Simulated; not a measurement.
**K2PdBr4: density, localisation and related maps**

Input file:

```
crystal:
  lattice:
    - [7.5437062651, 0.0, 0.0]
    - [0.0, 7.5437062651, 0.0]
    - [0.0, 0.0, 4.4355995804]
  atoms:
    - { symbol: K, position: [0.0, 0.5, 0.5] }
    - { symbol: K, position: [0.5, 0.0, 0.5] }
    - { symbol: Pd, position: [0.0, 0.0, 0.0] }
    - { symbol: Br, position: [0.2316754446, 0.2316754446, 0.0] }
    - { symbol: Br, position: [0.7683245554, 0.2316754446, 0.0] }
    - { symbol: Br, position: [0.7683245554, 0.7683245554, 0.0] }
    - { symbol: Br, position: [0.2316754446, 0.7683245554, 0.0] }
basis:
  ecutwfc: 420
kpoints:
  mp_grid: { grid: [4, 4, 6] }
  band_path:
    path:
      - [[0.0, 0.0, 0.0], [0.0, 0.5, 0.0], [0.5, 0.5, 0.0], [0.0, 0.0, 0.0], [0.0, 0.0, 0.5], [0.0, 0.5, 0.5], [0.5, 0.5, 0.5], [0.0, 0.0, 0.5]]
      - [[0.0, 0.5, 0.0], [0.0, 0.5, 0.5]]
      - [[0.5, 0.5, 0.0], [0.5, 0.5, 0.5]]
    npoints: 14
hamiltonian:
  xc: pbe
scf:
  occupations: { method: gaussian, width: 0.02 }
  n_extra_bands: 17
output:
  forces: true
  stress: true
  eigenvalues: true
  populations: true
  dos: { projected: true, de: 0.02, nscf_kmesh: { grid: [6, 6, 9] } }
  bader: true
  write_density: true
  write_potential: true
  elf: true
  volumetric_format: npy
```

Run with:

```sh
dft run input.yaml --threads 1 --pin off --max-ram 2560MiB --backend cpu --events-out ev --progress --plain --runs-dir out
```

Below, planes, directions and counts refer to the conventional cell (a = 7.54 Å, b = 7.54 Å, c = 4.44 Å, α = 90.00°, β = 90.00°, γ = 90.00°).

Space group P4/mmm; a generated structure, not necessarily the stable one.

Computed with DFT PBE, scalar-relativistic, plane waves, PAW.

Core electrons are frozen (PAW), and the valence fields are smoothed inside the atomic spheres.

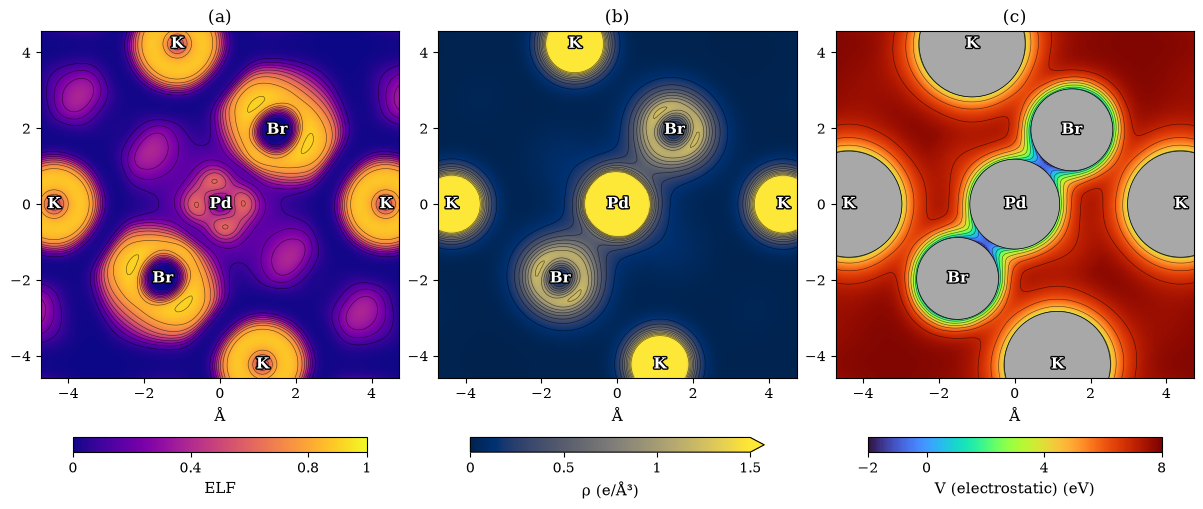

Figure 1. (a) electron localisation function; (b) valence electron density; (c) electrostatic potential energy of an electron on the (111) plane of the conventional cell. Grey discs cover the atomic cores in the potential map.

### Describe what can be read from this map.

The plane passes through K, Pd and Br nuclei. Pd–Br (2.47 Å): ρ is about 0.51 e/Å³ halfway; the ELF is about 0.40 at the midpoint. K–Br (3.47 Å): the density is about 0.06 e/Å³ at the midpoint, with its minimum of 0.05 e/Å³ about 1.6 Å from K; the ELF is about 0.10 at the midpoint (an ionic contact with no shared pair). Between the atoms the lowest density in this plane is 0.002 e/Å³. The features right at K and Pd lie inside the PAW spheres, where the map follows smoothed inner orbitals and isn't to be read closely. Outside the cores the potential energy rises away from the atoms and is highest about 2.8 Å from the nearest atoms; its zero is arbitrary.

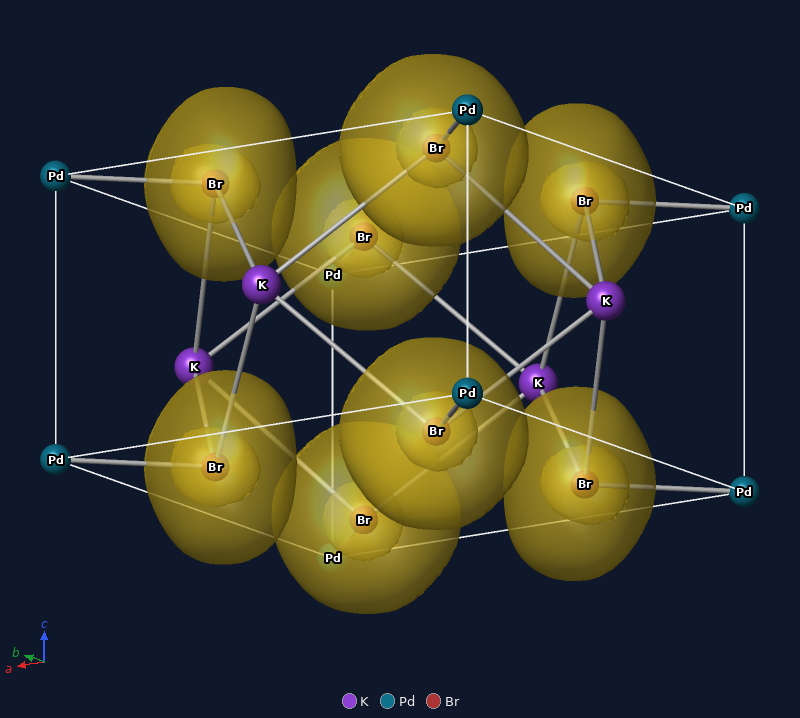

Figure 2. Isosurface of the electron localisation function at 0.7 (yellow), seen at an oblique angle. Only the valence region is drawn (cores and ρ < 0.01 e/Å³ removed). Sticks mark near contacts.

### What do the ELF domains correspond to?

The ELF exceeds this value in four regions wrapped around Br (the valence shell of each), counted in one cell of 7 atoms. Any copies at cell faces, edges or corners count once.

### Does the calculation make it a metal, or give it a gap?

It is gapped, with a Kohn–Sham gap of 1.2 eV on the k-point mesh (the band edges may lie off the mesh, which would make the gap smaller).

### What Bader charges does the calculation give?

Electrons move from K and Pd towards Br. Bader charges: K +0.85, Pd +0.37 and Br −0.52 e.

Time and hardware: the PBE single point behind this (7 atoms in its input) took 2.1 min of wall time on one thread of Arm Neoverse V1, with a peak memory of 1 GiB. The host was shared with other jobs. The program was a development build.
